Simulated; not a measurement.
# Pulling apart: O, between Co atomic chains, part 2 of 5

Wanted: the geometry, energy and conductance at each step of a pull.

DFT PBE, plane waves, PAW; relaxation of a junction, electrodes held but for their tips (the session's first sound run).

So far: The structure; Relaxing the junction, displacement 0 Å.

In doubt: warnings of the run leave room for a lower electronic state (steps 2, 4), so energies may not be the lowest and differences between runs may mislead.

### 2. Relaxing the junction, displacement 0 Å (continued)

Site moment by atom:

| atom | site moment (μB) |
| --- | --- |
| Co1 | 2.04 |
| Co2 | 2.03 |
| Co3 | 2.06 |
| Co4 | 2.03 |
| Co5 | 2.08 |
| Co6 | 2.01 |
| O7 | 0.27 |
| Co8 | 2.01 |
| Co9 | 2.08 |
| Co10 | 2.03 |
| Co11 | 2.06 |
| Co12 | 2.03 |
| Co13 | 2.04 |

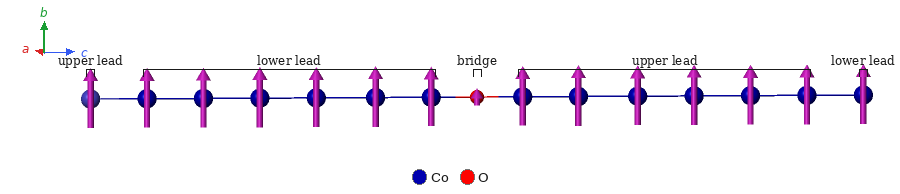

Site moment as arrows, the longest 2.08 μB. Up and down stand for the sign. Arrows give size and sign along the axis of quantisation, drawn up and down the page. Each arrow also spans its atom, so small moments look longer than they are. Some periodic images of atoms are drawn too.

The largest force component on a free atom ends at 0.066 eV/Å, under the limit of 0.07. The apex atoms end 3.49 Å apart, and their nearest bridge atoms lie at 1.74 Å (Co–O) and 1.74 Å (Co–O).

### 3. The open system, displacement 0 Å

This step: DFT PBE, plane waves, PAW; transmission of a junction between electrodes.

The cell is now read as a scatterer between two semi-infinite leads, named by two sites one period apart. The scattering states in its self-consistent potential are matched to the leads' states at each energy. One point across is taken, as for a wire in vacuum.

Input file input.yaml:

```yaml
crystal:
  lattice:
    - [7.0, 0.0, 0.0]
    - [0.0, 7.0, 0.0]
    - [0.0, 0.0, 27.298]
  atoms:
    - { symbol: Co, position: [0.5, 0.5, 2.0e-10], spin: 2.0 }
    - { symbol: Co, position: [0.5, 0.5, 0.0787603487], spin: 2.0 }
    - { symbol: Co, position: [0.5, 0.5, 0.1575206972], spin: 2.0 }
    - { symbol: Co, position: [0.5, 0.5, 0.2362810462], spin: 2.0 }
    - { symbol: Co, position: [0.5, 0.5, 0.3190293645], spin: 2.08 }
    - { symbol: Co, position: [0.5, 0.5, 0.3967673186], spin: 2.01 }
    - { symbol: O, position: [0.5, 0.5, 0.4606198257], spin: 0.27 }
    - { symbol: Co, position: [0.5, 0.5, 0.5244723328], spin: 2.01 }
    - { symbol: Co, position: [0.5, 0.5, 0.6022102869], spin: 2.08 }
    - { symbol: Co, position: [0.5, 0.5, 0.6849586052], spin: 2.0 }
    - { symbol: Co, position: [0.5, 0.5, 0.7637189542], spin: 2.0 }
    - { symbol: Co, position: [0.5, 0.5, 0.8424793027], spin: 2.0 }
    - { symbol: Co, position: [0.5, 0.5, 0.9212396512], spin: 2.0 }
magnetization:
  spin_polarized: true
kpoints:
  mp_grid: { grid: [1, 1, 4] }
scf:
  occupations: { method: fermi_dirac, width: 0.05 }
hamiltonian:
  xc: pbe
output:
  transmission:
    leads: [[12, 0]]
    e_range: [-0.5, 0.5]
    de: 0.05
    kmesh: [1, 1]
    reduced_basis: true
  write_potential: true
  write_density: true
  volumetric_format: npy
basis:
  ecutwfc: "340 eV"
```

Launch:

```console
$ dft run input.yaml --threads 8 --pin off --max-ram 16384MiB --backend cpu --events-out ev --progress --plain --runs-dir out
```

Numbers of over 12 decimals in the logs are rounded to 6 here.

What it wrote:

```text
[...]
Crystal: 13 atoms, lattice volume = 1337.602 Å³
Basis set: ecut = 340 eV, 19079 PW (Γ)
Bands: 141, of which v1, the nominal top of the filled ones, is band 105 counted from 1 (104 counted from 0)
Symmetry: 16 space group operations
[...]
k-points: 3 of 4
[...]
Starting moments: Σ|m| = 24.45 μB on 13 of 13 sites
[...]
SCF iter   1: F=—  HF=-62027.771004 eV  |F-HF|=—  |Δ(HF+E_count)|=         —  Δρ=3.62e-2 (↑3.62e-2 ↓1.50e-2)  dr2=1.72e1  dr2_m=6.00e0  M=28.686 μB ∫|m|=28.918 μB  β_m=0.30  ethr=3.10e-3  ⟨swp⟩=7.5  Hψ=3602  notcnv=0  defer=6
[...]
SCF iter  16: F=-62043.614596 eV  HF=-62043.614596 eV  |F-HF|=8.06e-8  |Δ(HF+E_count)|=   3.33e-8  Δρ=2.50e-6 (↑8.45e-7 ↓2.50e-6)  dr2=9.37e-8  dr2_m=1.40e-8  M=27.818 μB ∫|m|=28.264 μB  ethr=1.81e-11  ⟨swp⟩=10.7  Hψ=3814  notcnv=0
SCF 1 converged in 16 iterations: F = -62043.614596 eV  dr2 = 9.37e-8
[...]
transmission: 62 of 372 steps passed
transmission: 93 of 372 steps passed
[...]
transmission: 372 of 372 steps passed
Symmetry: 8 space group operations
[...]
SCF iter  15: F=-62043.677107 eV  HF=-62043.677107 eV  |F-HF|=2.28e-9  |Δ(HF+E_count)|=  2.18e-11  Δρ=3.18e-7 (↑1.81e-7 ↓3.18e-7)  dr2=2.43e-9  dr2_m=2.67e-10  M=27.808 μB ∫|m|=28.267 μB  ethr=1.14e-12  ⟨swp⟩=1.0  Hψ=2367  notcnv=0
SCF 2 converged in 15 iterations: F = -62043.677107 eV  dr2 = 2.43e-9
[...]
SCF iter   2: F=-62043.677107 eV  HF=-62043.677107 eV  |F-HF|=6.33e-10  |Δ(HF+E_count)|=  2.11e-10  Δρ=1.59e-7 (↑9.26e-8 ↓1.59e-7)  dr2=7.43e-10  dr2_m=1.01e-10  M=27.808 μB ∫|m|=28.267 μB  ethr=1.14e-12  ⟨swp⟩=7.8  Hψ=2439  notcnv=0
SCF 3 converged in 2 iterations: F = -62043.677107 eV  dr2 = 7.43e-10
transmission: 62 of 372 steps passed
transmission: 93 of 372 steps passed
[...]
transmission: 372 of 372 steps passed
Symmetry: 4 space group operations
k-points: 3 of 4 (time reversal used)
[...]
SCF iter   4: F=—  HF=-62043.677107 eV  |F-HF|=—  |Δ(HF+E_count)|=   2.97e-3  Δρ=1.40e-4 (↑1.16e-5 ↓1.40e-4)  dr2=9.17e-4  dr2_m=5.21e-5  M=27.807 μB ∫|m|=28.267 μB  ethr=4.76e-7  ⟨swp⟩=1.0  Hψ=1823  notcnv=0
an SCF along what the orbitals of the run's state read of its open shells (or to have them read: on a GPU, or by another smearing), with 12 of the crystal's symmetry operations given up, reached no lower state that the run goes on to. This is no proof of a minimum
[...]
SCF iter   4: F=—  HF=-62043.676516 eV  |F-HF|=—  |Δ(HF+E_count)|=   1.12e-2  Δρ=1.09e-4 (↑1.98e-5 ↓1.09e-4)  dr2=4.85e-4  dr2_m=3.56e-5  M=27.808 μB ∫|m|=28.254 μB  ethr=4.76e-7  ⟨swp⟩=1.0  Hψ=2445  notcnv=0
[...]
WARN: The output density's exchange-correlation potential varies sharply where the density is thin. Do not read a vacuum level from v_tot or v_xc, or from such a field of the output density. On a cell that repeats whose density bears no net charge and no dipole along the vacuum's axis use v_es (v_loc + v_h of the components); under efield.dipole_correction with no amplitude use v_es + v_field, which holds any externa [...]
SCF converged after 2 iterations
Stability not told: the SCF's own minimisation came to no verdict on its close; the lowest value that the minimisation read is 2.6e-2 (residual 5.3e-2): no lower mode is shown, and none is ruled out
Magnetization: 27.8079 μB (118.9039 up, 91.0961 down)
Absolute magnetization: 28.2673 μB (∫|ρ↑−ρ↓|, with the PAW one-centre terms)
[...]
Per-site moments (μB) at R_I (Å): [(2.040007, 0.886875), (2.027939, 0.886875), (2.060766, 0.886875), (2.036240, 0.886875), (2.077429, 0.875362), (2.018468, 0.719006), (0.291846, 0.719006), (2.018468, 0.719006), (2.077429, 0.875362), (2.036240, 0.886875), (2.060766, 0.886875), (2.027939, 0.886875), (2.040007, 0.886875)]
Free energy (F): -62043.677107 eV
[...]
Internal energy: -62043.581978 eV  (E = F + TS)
E sigma→0 (E₀):  -62043.629543 eV
Entropy (-TS):   -0.095129 eV (-7.318 meV/atom)
Fermi energy:    -2.252640 eV
[...]
--- Band table (eV; the first three rows and the last of 6) ---
  k-point 0 ↑: bands = [... 101 lower, -3.8619, -3.8538, -3.8363, -3.7528, -3.6466, -3.6466, -3.6103, -3.5214, ... 32 higher]
  k-point 1 ↑: bands = [... 101 lower, -3.8798, -3.8620, -3.8541, -3.7496, -3.7496, -3.7490, -3.5804, -3.4369, ... 32 higher]
  k-point 2 ↑: bands = [... 101 lower, -3.8891, -3.8808, -3.8808, -3.8620, -3.8542, -3.7325, -3.5719, -3.4193, ... 32 higher]
  k-point 2 ↓: bands = [... 101 lower, -1.6247, -1.6184, -1.5835, -1.5765, -1.5626, -1.5580, -1.5324, -1.5252, ... 32 higher]
--- Transmission ---
  basis      : 349 plane waves across, 31 finite elements along
  points     : 1, standing for a mesh of 1 x 1
  energies   : 21 from -0.500000 to 0.500000 eV about the Fermi level, 0.050000 eV apart; the leads are filled to 0.000000 eV, and channels, transmission and decay are at 0.000000 eV
  crystal 0  : Co1, at the sites [12, 0], period 2.1500 Å, over 17.20 Å; its Hamiltonian steps by up to 43.6 meV: too much for a lead, lay more layers or, if its atoms are ordered, name the step of that order
    offset         : up to 0.0000 Å between an atom of the period and one for which it stands
    channels       : 1.000000e0 up, 4.000000e0 down
    conductance    : none, the energies end too early or step too widely for 300 K: set another output.transmission.e_range or a lower de, or, where they end at an eighth of basis.ecutwfc, a higher one
  junction   : crystal 0 to crystal 0, -0.38 to 24.77 Å
    transmission   : 3.030917e-1 up, 1.657519e0 down
    error estimate : 2.306593e-5 up, 1.025125e-4 down from the reduction of the transverse basis, at the most 7.892709e-4 at -0.500000 eV
[...]
```

Wall time 6.5 min (8 threads of Arm Neoverse V2, shared host); peak memory 4.3 GiB; 48 min of CPU time.

This step gave:

```
energy at zero smearing                                       : -62043.6295 eV
total moment                                                  : 27.81 μB
absolute moment                                               : 28.27 μB
transmission at the energy nearest the Fermi level, spin up   : 0.3031
transmission at the energy nearest the Fermi level, spin down : 1.658
channels at the energy nearest the Fermi level, spin up       : 1
channels at the energy nearest the Fermi level, spin down     : 4
step of the lead's Hamiltonian                                : 43.6 meV
```

Table of transmission by energy, zero at the Fermi level:

| energy (eV) | spin up | spin down |
| --- | --- | --- |
| -0.500 | 0.476 | 1.69 |
| -0.450 | 0.449 | 1.58 |
| -0.400 | 0.425 | 1.50 |
| -0.350 | 0.404 | 1.46 |
| -0.300 | 0.385 | 1.44 |
| -0.250 | 0.368 | 1.45 |
| -0.200 | 0.353 | 1.47 |
| -0.150 | 0.338 | 1.51 |
| -0.100 | 0.326 | 1.55 |
| -0.050 | 0.314 | 1.60 |
| 0.000 | 0.303 | 1.66 |
| 0.050 | 0.293 | 1.72 |
| 0.100 | 0.284 | 1.79 |
| 0.150 | 0.276 | 1.88 |
| 0.200 | 0.269 | 1.97 |
| 0.250 | 0.262 | 2.07 |
| 0.300 | 0.256 | 2.17 |
| 0.350 | 0.251 | 2.28 |
| 0.400 | 0.246 | 2.39 |
| 0.450 | 0.241 | 2.50 |
| 0.500 | 0.237 | 2.60 |

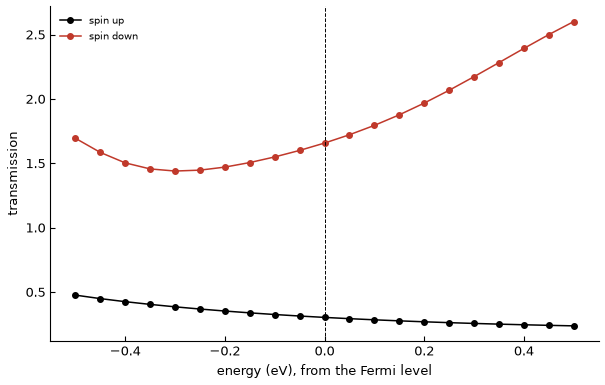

Transmission against energy.

Table of open channels of the lead by energy, zero at the Fermi level:

| energy (eV) | spin up | spin down |
| --- | --- | --- |
| -0.500 | 1 | 5 |
| -0.450 | 1 | 5 |
| -0.400 | 1 | 5 |
| -0.350 | 1 | 5 |
| -0.300 | 1 | 5 |
| -0.250 | 1 | 5 |
| -0.200 | 1 | 5 |
| -0.150 | 1 | 5 |
| -0.100 | 1 | 5 |
| -0.050 | 1 | 4 |
| 0.000 | 1 | 4 |
| 0.050 | 1 | 4 |
| 0.100 | 1 | 4 |
| 0.150 | 1 | 5 |
| 0.200 | 1 | 5 |
| 0.250 | 1 | 5 |
| 0.300 | 1 | 5 |
| 0.350 | 1 | 5 |
| 0.400 | 1 | 5 |
| 0.450 | 1 | 5 |
| 0.500 | 1 | 5 |

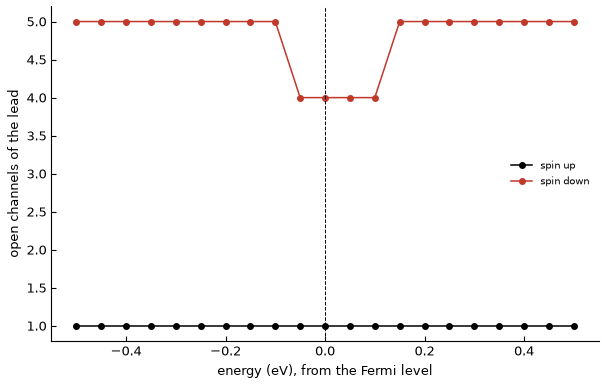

Open channels of the lead against energy.

The transmission at the computed energy nearest the Fermi level is 0.303 and 1.66 for spin up and down, with 1 spin-up and 4 spin-down channels open in the lead. The lead's Hamiltonian steps by 43.6 meV, which the program calls too much for a lead.

### 4. Relaxing the junction, displacement 0.3 Å

This step: DFT PBE, plane waves, PAW; relaxation of a junction, electrodes held but for their tips.

The electrodes are moved to a displacement of 0.3 Å, starting from the last relaxed geometry, with the added length put in thirds behind each tip atom and into one gap between the tips; the free atoms then relax.

The cell differs from the one that the last finished run ended in (c 27.298 → 27.598 Å).

Input file input.yaml:

```yaml
crystal:
  lattice:
    - [7.0, 0.0, 0.0]
    - [0.0, 7.0, 0.0]
    - [0.0, 0.0, 27.598]
  atoms:
    - { symbol: Co, position: [0.5, 0.5, 0.0], spin: 2.04 }
    - { symbol: Co, position: [0.5, 0.5, 0.077904196], spin: 2.03 }
    - { symbol: Co, position: [0.5, 0.5, 0.155808392], spin: 2.06 }
    - { symbol: Co, position: [0.5, 0.5, 0.233712588], spin: 2.03 }
    - { symbol: Co, position: [0.5, 0.5, 0.315561403], spin: 2.08 }
    - { symbol: Co, position: [0.5, 0.5, 0.396077769], spin: 2.01 }
    - { symbol: O, position: [0.5, 0.5, 0.459236177], spin: 0.27 }
    - { symbol: Co, position: [0.5, 0.5, 0.526018035], spin: 2.01 }
    - { symbol: Co, position: [0.5, 0.5, 0.606534401], spin: 2.08 }
    - { symbol: Co, position: [0.5, 0.5, 0.688383216], spin: 2.03 }
    - { symbol: Co, position: [0.5, 0.5, 0.766287413], spin: 2.06 }
    - { symbol: Co, position: [0.5, 0.5, 0.844191608], spin: 2.03 }
    - { symbol: Co, position: [0.5, 0.5, 0.922095804], spin: 2.04 }
magnetization:
  spin_polarized: true
kpoints:
  mp_grid: { grid: [1, 1, 1] }
scf:
  occupations: { method: fermi_dirac, width: 0.1 }
hamiltonian:
  xc: pbe
relax:
  constraints: [{ sites: [0, 1, 2, 3, 9, 10, 11, 12] }]
  f_tol: 0.07
  max_steps: 30
basis:
  ecutwfc: "340 eV"
```

What it wrote:

```text
[...]
Crystal: 13 atoms, lattice volume = 1352.302 Å³
Basis set: ecut = 340 eV, 19247 PW (Γ), exchange–correlation on 90×90×360 points (8 copies of the dense FFT grid, shifted against one another)
Bands: 141, of which v1, the nominal top of the filled ones, is band 105 counted from 1 (104 counted from 0)
Symmetry: 8 space group operations
[...]
- { symbol: Co, position: [0.5, 0.5, 0.320048] }
    - { symbol: Co, position: [0.5, 0.5, 0.397262] }
    - { symbol: O, position: [0.5, 0.5, 0.461069] }
    - { symbol: Co, position: [0.5, 0.5, 0.524880] }
    - { symbol: Co, position: [0.5, 0.5, 0.602074] }
    - { symbol: Co, position: [0.5, 0.5, 0.688383216] }
    - { symbol: Co, position: [0.5, 0.5, 0.766287413] }
    - { symbol: Co, position: [0.5, 0.5, 0.844191608] }
    - { symbol: Co, position: [0.5, 0.5, 0.922095804] }
[key lines of the parts left out:]
SCF converged after 9 iterations
Magnetization: 27.9194 μB (118.9597 up, 91.0403 down)
Free energy (F): -62043.782694 eV
Fermi energy:    -2.284999 eV
```

Wall time 13 s (8 threads); peak memory 1.3 GiB; 89 s of CPU time.

The steps of the relaxation:

| step | energy less that of the first step (eV) | largest force component (eV/Å) |
| --- | --- | --- |
| 1 | 0.0000 | 1.1198 |
| 2 | -0.0416 | 0.8653 |
| 3 | -0.1029 | 0.0764 |
| 4 | -0.1037 | 0.0258 |

The run keeps the 8 symmetry operations that it works with, so distortions that break them were not tested.

The atoms that moved most (Å):

| atom | dx | dy | dz | length |
| --- | --- | --- | --- | --- |
| Co5 | 0.000 | 0.000 | 0.124 | 0.124 |
| Co9 | 0.000 | 0.000 | -0.123 | 0.123 |
| O7 | 0.000 | 0.000 | 0.051 | 0.051 |
| Co6 | 0.000 | 0.000 | 0.033 | 0.033 |
| Co8 | 0.000 | 0.000 | -0.031 | 0.031 |

The relaxed structure:

```cif
data_structure
_symmetry_space_group_name_H-M 'P 1'
_symmetry_Int_Tables_number 1
_cell_length_a 7.0000
_cell_length_b 7.0000
_cell_length_c 27.5980
_cell_angle_alpha 90.000
_cell_angle_beta 90.000
_cell_angle_gamma 90.000
_cell_volume 1352.30
loop_
_atom_site_label
_atom_site_type_symbol
_atom_site_fract_x
_atom_site_fract_y
_atom_site_fract_z
_atom_site_occupancy
Co1 Co 0.50000 0.50000 0.00000 1
Co2 Co 0.50000 0.50000 0.07790 1
Co3 Co 0.50000 0.50000 0.15581 1
Co4 Co 0.50000 0.50000 0.23371 1
Co5 Co 0.50000 0.50000 0.32005 1
Co6 Co 0.50000 0.50000 0.39726 1
O7 O 0.50000 0.50000 0.46107 1
Co8 Co 0.50000 0.50000 0.52488 1
Co9 Co 0.50000 0.50000 0.60207 1
Co10 Co 0.50000 0.50000 0.68838 1
Co11 Co 0.50000 0.50000 0.76629 1
Co12 Co 0.50000 0.50000 0.84419 1
Co13 Co 0.50000 0.50000 0.92210 1
```

By hand: the energy changes by -0.0058 eV over 0.30 Å, a mean force of -0.019 eV/Å × 1.602 = -0.03 nN, on the relaxations' thin mesh.

The largest force component on a free atom ends at 0.026 eV/Å, under the limit of 0.07. The apex atoms end 3.52 Å apart, and their nearest bridge atoms lie at 1.76 Å (Co–O) and 1.76 Å (Co–O).

[end of part 2 of 5]

[Logs are printed without paths, hosts, clocks, repeated set-up lines and the standing remarks that a program may print on its own settings, such as how far it seeks lower states.]

[Hosts, paths, dates, database ids (printed as entryN), source tags and the programs' standing remarks are cut or masked in the printed files.]
